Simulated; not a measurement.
A series of calculations on ZrH3O2Cl3

## 1. Relaxation

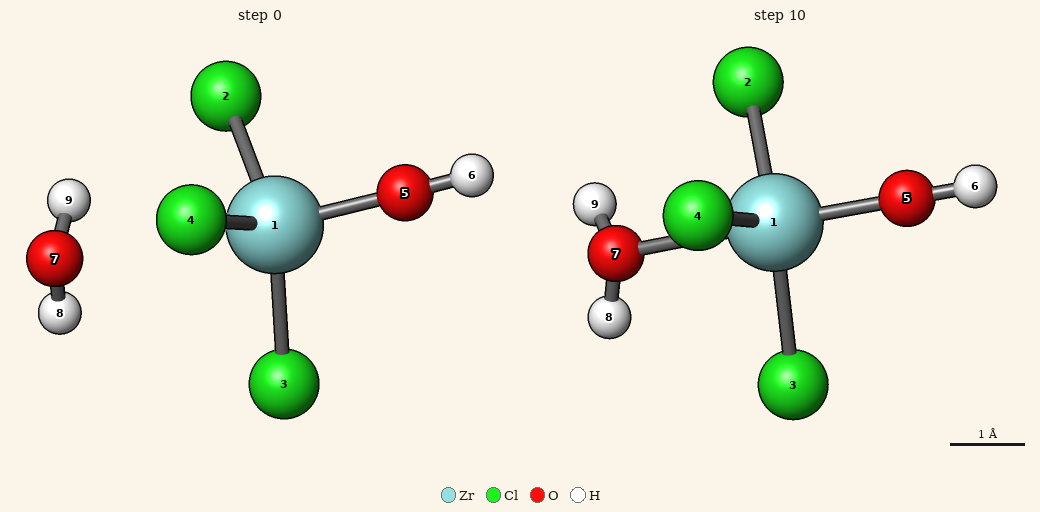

The structure of ZrH₃O₂Cl₃ before (left) and after (right) a relaxation, at one scale.

Style: ball-and-stick. Shown at a tilt.

The run was meant to prepare an end point of a later path (reaction) calculation, from a guessed geometry; whether the relaxed structure still is that end point isn't judged here.

Computed with an electronic-structure code, RKS B3LYP/def2-SVP.

The input:
```yaml
crystal:
  periodic: [false, false, false]
  atoms:
    - { symbol: Zr, position_ang: [-0.156984, -0.146418, 0.075651] }
    - { symbol: Cl, position_ang: [-0.19985, -0.133711, 2.561485] }
    - { symbol: Cl, position_ang: [1.999271, -0.470205, -0.841128] }
    - { symbol: Cl, position_ang: [-1.360318, 1.595013, -0.95352] }
    - { symbol: O, position_ang: [-1.102668, -1.708343, -0.380077] }
    - { symbol: H, position_ang: [-1.585412, -2.514067, -0.594076] }
    - { symbol: O, position_ang: [1.542968, 2.32355, 1.341843] }
    - { symbol: H, position_ang: [2.475313, 2.090225, 1.225333] }
    - { symbol: H, position_ang: [1.304479, 1.922156, 2.210491] }
basis:
  gaussian: { orbitals: def2-SVP }
hamiltonian:
  xc: b3lyp
relax:
  f_tol: 0.03
  max_steps: 50
```

Run as
```bash
dft run input.yaml --threads 4 --pin off --max-ram 5120MiB --backend cpu --events-out ev --progress --plain --runs-dir out
```

What changed between the two?

Answer. The energy falls by 49.7 kJ/mol in 8 accepted moves (10 points after the start). The largest force component goes from 1.2 to 0.0075 eV/Å. The line search rejected the trial steps at points 6, 9 of the run, counted from 0. The largest move after the best rigid fit is that of O7, 0.58 Å. By element the largest moves are O 0.58 Å, H 0.52 Å, Zr 0.31 Å, Cl 0.21 Å. Some distances before and after: Zr1–O7 3.255 → 2.382 Å, Zr1–H8 3.641 → 2.917 Å, Zr1–H9 3.312 → 2.909 Å, Zr1–Cl2 2.486 → 2.412 Å. New bonds form, among them: Zr1–O7 (3.25 → 2.38 Å). Bond angles that change, for instance: Cl2–Zr1–Cl3 113.8° → 121.3°, Cl3–Zr1–O5 104.5° → 98.5°, Cl2–Zr1–O5 103.8° → 98.3°. The run took 38 s on 4 threads of Arm Neoverse V1, on a shared host, peak memory 0.36 GiB.

Limits of the set-up: the start holds two separate molecules, 2.6 Å apart at their closest, whose relative position is a soft coordinate and is computed without a dispersion correction.

## 2. Relaxation

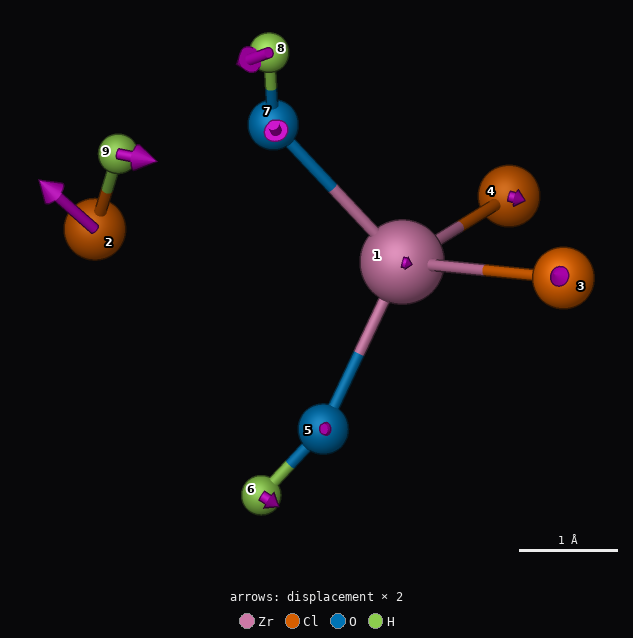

This is a relaxation of ZrH3O2Cl3. The starting structure is drawn; purple arrows show the displacements, magnified 2 times. The two geometries are superimposed by the best rigid fit.

The picture is a ball-and-stick view, seen at a tilt.

The run was meant to prepare an end point of a later path (reaction) calculation, from a guessed geometry; whether the relaxed structure still is that end point isn't judged here.

The calculation used an electronic-structure code, RKS B3LYP/def2-SVP.

Input
```yaml
crystal:
  periodic: [false, false, false]
  atoms:
    - { symbol: Zr, position_ang: [0.40682, 0.346317, -0.434759] }
    - { symbol: Cl, position_ang: [-1.078496, 0.480016, 2.97357] }
    - { symbol: Cl, position_ang: [1.809596, 0.080108, -2.320778] }
    - { symbol: Cl, position_ang: [-1.309811, 1.862389, -1.043539] }
    - { symbol: O, position_ang: [-0.292959, -1.363756, 0.013511] }
    - { symbol: H, position_ang: [-0.71576, -2.063442, 0.522509] }
    - { symbol: O, position_ang: [1.550332, 1.114834, 1.044799] }
    - { symbol: H, position_ang: [2.38402, 1.587573, 1.146765] }
    - { symbol: H, position_ang: [0.163057, 0.914162, 2.743922] }
basis:
  gaussian: { orbitals: def2-SVP }
hamiltonian:
  xc: b3lyp
relax:
  f_tol: 0.03
  max_steps: 50
```

Command:
```bash
dft run input.yaml --threads 4 --pin off --max-ram 5120MiB --backend cpu --events-out ev --progress --plain --runs-dir out
```

Question: What did the optimiser do to the structure, and how much energy did it gain?

Answer: Cl2 moves most after the best rigid fit: 0.43 Å. By element the largest moves are Cl 0.43 Å, H 0.29 Å, O 0.17 Å, Zr 0.06 Å. Near-neighbour distances that change, for instance: Zr1–H9 3.238 → 3.072 Å, Zr1–O7 2.022 → 1.948 Å, Cl2–H9 1.335 → 1.306 Å. Bond angles that change, for instance: Zr1–O7–H8 138.9° → 148.0°, Zr1–O5–H6 160.0° → 167.2°, Cl3–Zr1–Cl4 107.3° → 109.5°. The energy falls by 0.120 eV in 7 accepted moves (8 points after the start). The largest force component goes from 0.99 to 0.019 eV/Å. The line search rejected the trial step at point 6 of the run, counted from 0.

Limits of the set-up: the start holds two separate molecules, 2.2 Å apart at their closest, whose relative position is a soft coordinate and is computed without a dispersion correction.

## 3. Path

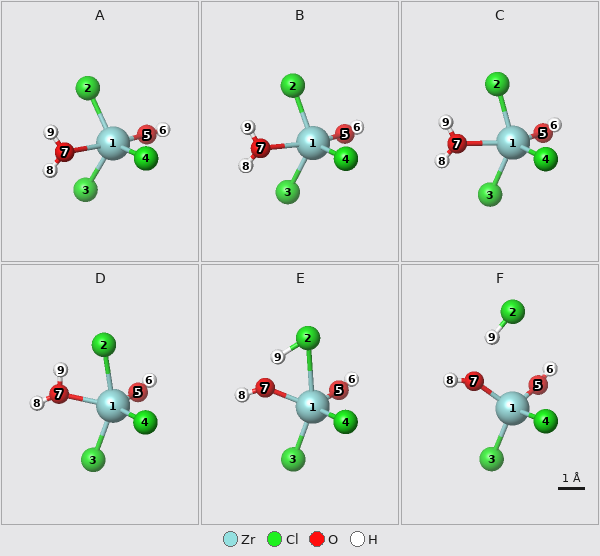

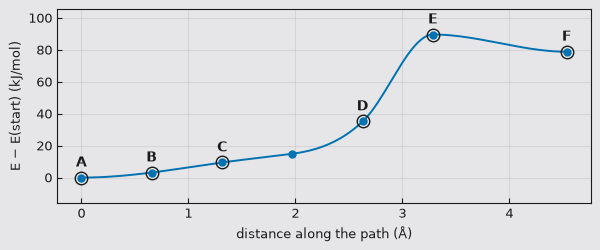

A search for the minimum-energy path of ZrH3O2Cl3 by the nudged elastic band. Images are numbered from 0 (start) to 6 (end). Frames A to F are images 0, 1, 2, 4, 5, 6. Style: ball-and-stick. Shown at a tilt.

Computed with RKS B3LYP/def2-SVP. Settings: 5 movable images; climbing image; force threshold 0.05 eV/Å; iteration limit 60; starting path through a guess of the saddle point.

> Read off the barrier and say what moves.

Forward barrier 89.6 kJ/mol, backward barrier 10.8 kJ/mol, with image 5 at the top; the reaction energy is +78.8 kJ/mol. Breaking: O7–H9 (0.97 → 1.39 at the top → 1.92 Å), Zr1–Cl2 (2.41 → 2.90 at the top → 3.97 Å). Forming: Cl2–H9 (2.68 → 1.43 at the top → 1.31 Å). The band is converged. At the top, the vibrational analysis gives one imaginary mode (362i cm⁻¹), as a transition state must have.
